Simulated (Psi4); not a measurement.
**AlH3Cl (charge −1): geometry relaxation**

System: AlH3Cl, charge −1, SMILES [H][Al-]([H])([H])[Cl].
Method: HF/3-21G, RHF (Psi4 1.11).

The geometry comes from this level: GFN2-xTB.

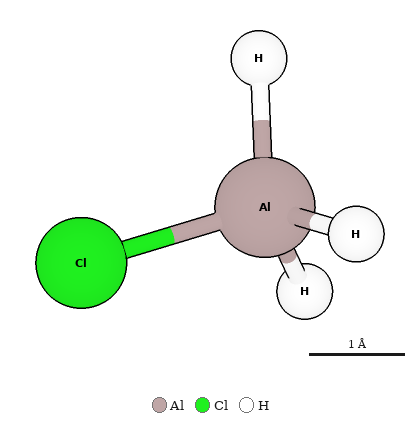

*The starting structure (ball-and-stick view, seen at a tilt). Sticks mark near contacts.*

Bond lengths as drawn: Al–Cl 2.10 Å and Al–H 1.61 Å.

**Input file (run_ase.py)**
```python
import numpy as np
from ase.calculators.psi4 import Psi4
from ase.io import read
from ase.optimize import BFGSLineSearch

atoms = read('alclh3.xyz')
calc = Psi4(atoms=atoms, method='hf', basis='3-21G', memory='1600MB', num_threads=1, charge=-1, multiplicity=1, label='calc', reference='rhf')
atoms.calc = calc

opt = BFGSLineSearch(atoms)
done = opt.run(fmax=0.01, steps=60)
print('converged:', done)
for s, p in zip(atoms.symbols, atoms.positions):
    print(f'{s:2s} {p[0]:12.6f} {p[1]:12.6f} {p[2]:12.6f}')
```

**File alclh3.xyz**
```
5
AlClH3
Al    -0.002450     0.000420    -0.134210
Cl     0.013850    -0.018360     1.961810
H      1.532100     0.011680    -0.616990
H     -0.775390     1.334390    -0.590440
H     -0.768110    -1.328130    -0.620160
```

Hardware: 1 thread of Intel Xeon (Granite Rapids), 64 GiB of memory available, shared host.

Launch command:
```bash
python run_ase.py
```

**Output**
```
gradient() will perform analytic gradient computation.

   => Loading Basis Set <=

    Name: 3-21G
    Role: ORBITAL
    Keyword: BASIS

         ---------------------------------------------------------
                                   SCF
                              RHF Reference
                        1 Threads,   1525 MiB Core
         ---------------------------------------------------------

  ==> Geometry <==

    Molecular point group: c1
    Full point group: C1

    Geometry (in Angstrom), charge = -1, multiplicity = 1:

       Center              X                  Y                   Z               Mass
    ------------   -----------------  -----------------  -----------------  -----------------
         AL          -0.008139564215     0.012254296728    -1.247102991607    26.981538530000
         CL           0.007234042804    -0.010925228228     1.110385521802    34.968852682000
         H            1.557452910359     0.022049827795    -1.722513079891     1.007825032230
         H           -0.799670128013     1.372662563211    -1.694586634371     1.007825032230
         H           -0.790872069232    -1.343708580358    -1.722830479519     1.007825032230

  Running in c1 symmetry.

  Rotational constants: A =      2.26645  B =      0.17257  C =      0.17257 [cm^-1]
  Rotational constants: A =  67946.52660  B =   5173.54030  C =   5173.49503 [MHz]
  Nuclear repulsion =   71.155503635661077

  Charge       = -1
  Multiplicity = 1
  Electrons    = 34
  Nalpha       = 17
  Nbeta        = 17

  ==> Algorithm <==

  SCF Algorithm Type is DF.
  DIIS enabled.
  MOM disabled.
  Fractional occupation disabled.
  Guess Type is SAD.
  Energy threshold   = 1.00e-08
  Density threshold  = 1.00e-08
  Integral threshold = 1.00e-12

  ==> Primary Basis <==

  Basis Set: 3-21G
    Blend: 3-21G
    Number of shells: 20
    Number of basis functions: 32
    Number of Cartesian functions: 32
    Spherical Harmonics?: false
    Max angular momentum: 1

   => Loading Basis Set <=

    Name: (3-21G AUX)
    Role: JKFIT
    Keyword: DF_BASIS_SCF

  ==> Integral Setup <==

  DFHelper Memory: AOs need 0.004 GiB; user supplied 1.118 GiB.
  SCF_SUBTYPE=INCORE selected. In-core MEM_DF algorithm will be used.
  Using in-core AOs.

  ==> MemDFJK: Density-Fitted J/K Matrices <==

    J tasked:                   Yes
    K tasked:                   Yes
    wK tasked:                   No
    Memory [MiB]:              1144
    Algorithm:                 Core
    Schwarz Cutoff:           1E-12
    Mask sparsity (%):       2.3438
    Fitting Condition:        1E-10

   => Auxiliary Basis Set <=

  Basis Set: (3-21G AUX)
    Blend: DEF2-UNIVERSAL-JKFIT
    Number of shells: 94
    Number of basis functions: 370
    Number of Cartesian functions: 370
    Spherical Harmonics?: false
    Max angular momentum: 4

  Minimum eigenvalue in the overlap matrix is 4.1656398457E-02.
  Reciprocal condition number of the overlap matrix is 1.2777035438E-02.
    Using symmetric orthogonalization.

  ==> Pre-Iterations <==

  SCF Guess: Superposition of Atomic Densities via on-the-fly atomic UHF (no occupation information).

   -------------------------
    Irrep   Nso     Nmo
   -------------------------
     A         32      32
   -------------------------
    Total      32      32
   -------------------------

  ==> Iterations <==

                           Total Energy        Delta E     RMS |[F,P]|

   @DF-RHF iter SAD:  -698.83576159075142   -6.98836e+02   0.00000e+00
   @DF-RHF iter   1:  -699.70040090300984   -8.64639e-01   5.38680e-03 DIIS/ADIIS
   @DF-RHF iter   2:  -699.71771187403965   -1.73110e-02   1.80813e-03 DIIS/ADIIS
   @DF-RHF iter   3:  -699.71941139330602   -1.69952e-03   1.72261e-04 DIIS/ADIIS
   @DF-RHF iter   4:  -699.71945338358967   -4.19903e-05   3.19306e-05 DIIS
   @DF-RHF iter   5:  -699.71945551532656   -2.13174e-06   5.91813e-06 DIIS
   @DF-RHF iter   6:  -699.71945559041797   -7.50914e-08   1.07775e-06 DIIS
   @DF-RHF iter   7:  -699.71945559276207   -2.34411e-09   1.81945e-07 DIIS
   @DF-RHF iter   8:  -699.71945559282256   -6.04814e-11   1.83527e-08 DIIS
   @DF-RHF iter   9:  -699.71945559282335   -7.95808e-13   1.53201e-09 DIIS
  Energy and wave function converged.

  ==> Post-Iterations <==

    Orbital Energies [Eh]
    ---------------------

    Doubly Occupied:

       1A   -103.862987     2A    -57.865819     3A    -10.253133
       4A     -7.716364     5A     -7.714234     6A     -7.714233
       7A     -4.671999     8A     -2.976477     9A     -2.975671
      10A     -2.975671    11A     -0.838064    12A     -0.385876
      13A     -0.255637    14A     -0.255619    15A     -0.255028
      16A     -0.209606    17A     -0.209595

    Virtual:

      18A      0.288106    19A      0.359150    20A      0.359158
      21A      0.440582    22A      0.481351    23A      0.567219
      24A      0.567244    25A      0.588164    26A      0.976928
      27A      1.049113    28A      1.049151    29A      1.200601
      30A      1.570153    31A      1.570157    32A      1.600731

    Final Occupation by Irrep:
              A
    DOCC [    17 ]
    NA   [    17 ]
    NB   [    17 ]

  @DF-RHF Final Energy:  -699.71945559282335

   => Energetics <=

    Nuclear Repulsion Energy =             71.1555036356610771
    One-Electron Energy =               -1119.4778939742416242
    Two-Electron Energy =                 348.6029347457572953
    Total Energy =                       -699.7194555928233513

Computation Completed

Properties will be evaluated at   0.000000,   0.000000,   0.000000 [a0]

Properties computed using the SCF density matrix

 Multipole Moments:

 ------------------------------------------------------------------------------------
     Multipole            Electronic (a.u.)      Nuclear  (a.u.)        Total (a.u.)
 ------------------------------------------------------------------------------------

 L = 1.  Multiply by 2.5417464519 to convert [e a0] to [Debye]
 Dipole X            :          0.0326650           -0.0300937            0.0025713
 Dipole Y            :         -0.0512845            0.0464510           -0.0048335
 Dipole Z            :          5.1281110           -4.6784237            0.4496873
 Magnitude           :                                                    0.4497206

 ------------------------------------------------------------------------------------

	total time  =          0 seconds =       0.00 minutes

         ------------------------------------------------------------
                                   SCF GRAD
         ------------------------------------------------------------

  ==> Geometry <==

    Molecular point group: c1
    Full point group: C1

    Geometry (in Angstrom), charge = -1, multiplicity = 1:

       Center              X                  Y                   Z               Mass
    ------------   -----------------  -----------------  -----------------  -----------------
         AL          -0.008139564215     0.012254296728    -1.247102991607    26.981538530000
         CL           0.007234042804    -0.010925228228     1.110385521802    34.968852682000
         H            1.557452910359     0.022049827795    -1.722513079891     1.007825032230
         H           -0.799670128013     1.372662563211    -1.694586634371     1.007825032230
         H           -0.790872069232    -1.343708580358    -1.722830479519     1.007825032230

  Nuclear repulsion =   71.155503635661077

  ==> Basis Set <==

  Basis Set: 3-21G
    Blend: 3-21G
    Number of shells: 20
    Number of basis functions: 32
    Number of Cartesian functions: 32
    Spherical Harmonics?: false
    Max angular momentum: 1

  ==> DFJKGrad: Density-Fitted SCF Gradients <==

    Gradient:                    1
    J tasked:                  Yes
    K tasked:                  Yes
    wK tasked:                  No
    Integrals threads:           1
    Memory [MiB]:             1144
    Schwarz Cutoff:          1E-12
    Fitting Condition:       1E-10

   => Auxiliary Basis Set <=

  Basis Set: (3-21G AUX)
    Blend: DEF2-UNIVERSAL-JKFIT
    Number of shells: 94
    Number of basis functions: 370
    Number of Cartesian functions: 370
    Spherical Harmonics?: false
    Max angular momentum: 4

  -Total Gradient:
     Atom            X                  Y                   Z
    ------   -----------------  -----------------  -----------------
       1       -0.000004526864    -0.000018375256     0.000085574024
       2        0.000020279661     0.000020784877    -0.000167325387
       3       -0.000063411414    -0.000001395374     0.000052290119
       4        0.000023941389    -0.000044362308     0.000031089510
       5        0.000023717228     0.000043348061    -0.000001628265

	total time  =          0 seconds =       0.00 minutes
```

**Standard output**
```
Step[ FC]     Time          Energy          fmax
BFGSLineSearch:    0[  0] 18:43:36   -19039.917885       3.6712
BFGSLineSearch:    1[  1] 18:43:37   -19040.236503       1.4228
BFGSLineSearch:    2[  2] 18:43:38   -19040.314186       0.3423
BFGSLineSearch:    3[  3] 18:43:38   -19040.334732       0.0912
BFGSLineSearch:    4[  4] 18:43:39   -19040.336178       0.0372
BFGSLineSearch:    5[  6] 18:43:41   -19040.336215       0.0087
converged: True
Al    -0.001341     0.001788    -0.191771
Cl     0.014033    -0.021392     2.165717
H      1.564252     0.011583    -0.667182
H     -0.792871     1.362196    -0.639255
H     -0.784073    -1.354175    -0.667499
```

**Trajectory as extended XYZ (Å, eV, eV/Å), 7 frames, from step=0 to step=6**
```
5
Properties=species:S:1:pos:R:3:forces:R:3 step=0 energy=-19039.91804
Al   -0.0024    0.0004   -0.1342   -0.0020   0.0288  -2.9126
Cl    0.0138   -0.0184    1.9618    0.0205  -0.0391   3.6709
H     1.5321    0.0117   -0.6170    0.4296   0.0004  -0.2590
H    -0.7754    1.3344   -0.5904   -0.2292   0.3814  -0.2506
H    -0.7681   -1.3281   -0.6202   -0.2190  -0.3715  -0.2488
5
Properties=species:S:1:pos:R:3:forces:R:3 step=1 energy=-19040.23666
Al   -0.0031    0.0025   -0.3340    0.0070  -0.0043   1.4228
Cl    0.0144   -0.0200    2.1207   -0.0062  -0.0005  -0.3505
H     1.5550    0.0122   -0.6722    0.4321   0.0021  -0.3641
H    -0.7884    1.3557   -0.6452   -0.2185   0.3676  -0.3523
H    -0.7806   -1.3479   -0.6748   -0.2145  -0.3649  -0.3558
5
Properties=species:S:1:pos:R:3:forces:R:3 step=2 energy=-19040.31434
Al   -0.0026    0.0028   -0.2998    0.0066  -0.0092   0.2094
Cl    0.0141   -0.0203    2.1009   -0.0048   0.0008  -0.2752
H     1.5969    0.0127   -0.7489   -0.3345  -0.0021   0.0213
H    -0.8100    1.3919   -0.7208    0.1639  -0.2860   0.0161
H    -0.8016   -1.3832   -0.7507    0.1687   0.2964   0.0285
5
Properties=species:S:1:pos:R:3:forces:R:3 step=3 energy=-19040.33489
Al   -0.0021    0.0024   -0.2822   -0.0036   0.0113   0.0684
Cl    0.0137   -0.0200    2.0873   -0.0022  -0.0016  -0.0739
H     1.5721    0.0128   -0.7491   -0.0804  -0.0016  -0.0005
H    -0.7980    1.3711   -0.7213    0.0450  -0.0793   0.0019
H    -0.7892   -1.3608   -0.7502    0.0413   0.0712   0.0042
5
Properties=species:S:1:pos:R:3:forces:R:3 step=4 energy=-19040.33633
Al   -0.0023    0.0035   -0.2753    0.0164  -0.0331  -0.0045
Cl    0.0138   -0.0208    2.0821   -0.0019   0.0005   0.0095
H     1.5643    0.0121   -0.7506   -0.0061   0.0022  -0.0009
H    -0.7929    1.3622   -0.7225   -0.0117   0.0206  -0.0070
H    -0.7846   -1.3541   -0.7511    0.0033   0.0098   0.0030
5
Properties=species:S:1:pos:R:3:forces:R:3 step=5 energy=-19040.33627
Al   -0.0013    0.0017   -0.2754   -0.0261   0.0565  -0.0040
Cl    0.0131   -0.0196    2.0822    0.0004  -0.0036   0.0072
H     1.5628    0.0135   -0.7510    0.0186  -0.0034  -0.0056
H    -0.7943    1.3649   -0.7234    0.0158  -0.0274   0.0071
H    -0.7846   -1.3516   -0.7511   -0.0088  -0.0221  -0.0047
5
Properties=species:S:1:pos:R:3:forces:R:3 step=6 energy=-19040.33637
Al   -0.0019    0.0028   -0.2753    0.0002   0.0009  -0.0044
Cl    0.0135   -0.0204    2.0821   -0.0010  -0.0011   0.0086
H     1.5637    0.0126   -0.7508    0.0033   0.0001  -0.0027
H    -0.7934    1.3632   -0.7228   -0.0012   0.0023  -0.0016
H    -0.7846   -1.3531   -0.7511   -0.0012  -0.0022   0.0001
```

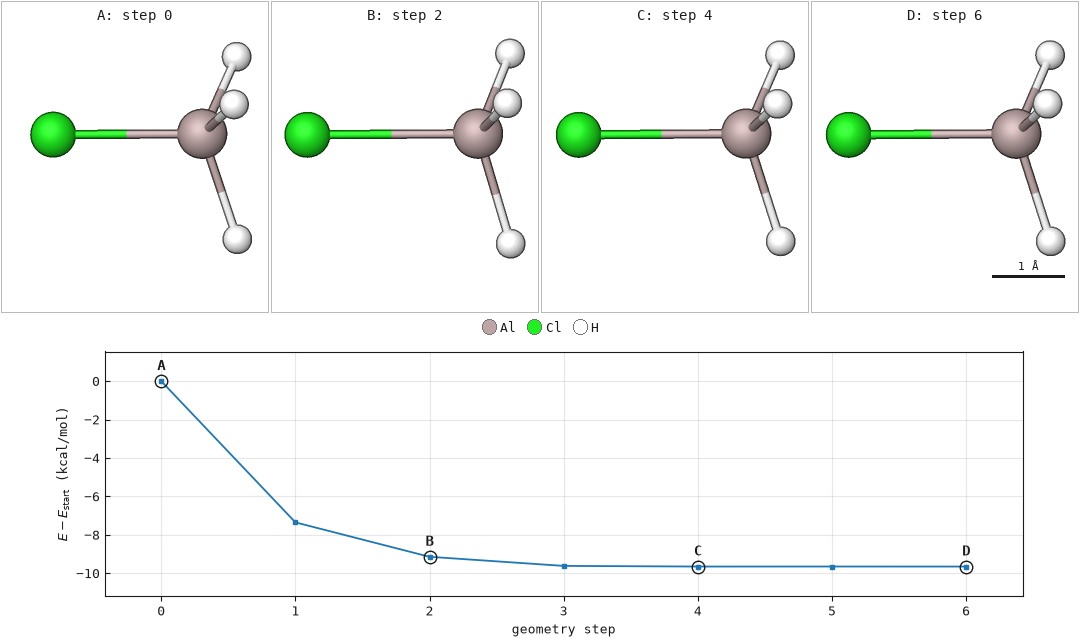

*Frames of the relaxation (ball-and-stick view, seen at a tilt) above the curves, on which the letters mark them (steps are counted from 0).*

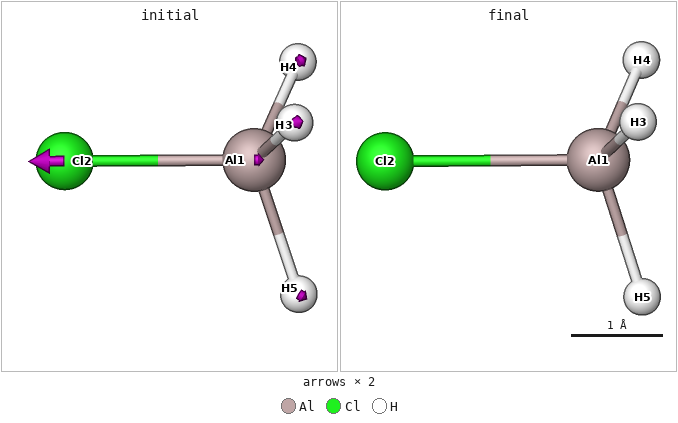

*Before (left) and after (right) the relaxation, at one scale (ball-and-stick view, seen at a tilt). The pink arrows give the displacements, magnified 2 times.*

The largest move after the best rigid fit is that of Cl2, 0.20 Å. By element the largest moves are Cl 0.20 Å, H 0.06 Å, Al 0.06 Å. Among the contacts that change: Al1–Cl2 2.096 → 2.358 Å, Al1–H3 1.609 → 1.636 Å. Over 6 geometry steps the energy falls by 9.65 kcal/mol. The largest force component goes from 3.7 to 0.0086 eV/Å. (Atoms are counted from 1 in the order of the input.)

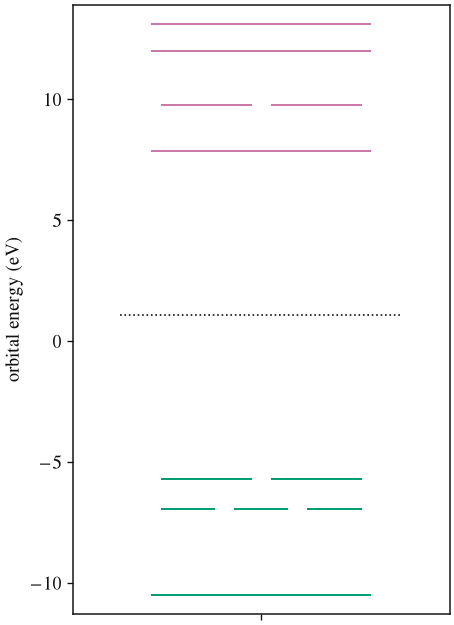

*Orbital energies near the frontier; the dotted line parts filled from empty levels, and levels within 0.02 eV of each other stand side by side.*

Highest filled −5.70 eV, lowest empty 7.84 eV, 13.54 eV apart.

**Key numbers**

| quantity | value |
| --- | --- |
| outcome | converged |
| total energy | −699.719456 hartree |
| basis functions | 32 |
| HOMO | −5.70 eV |
| LUMO | 7.84 eV |
| wall time | 8.1 s |
| peak memory | 0.21 GiB |
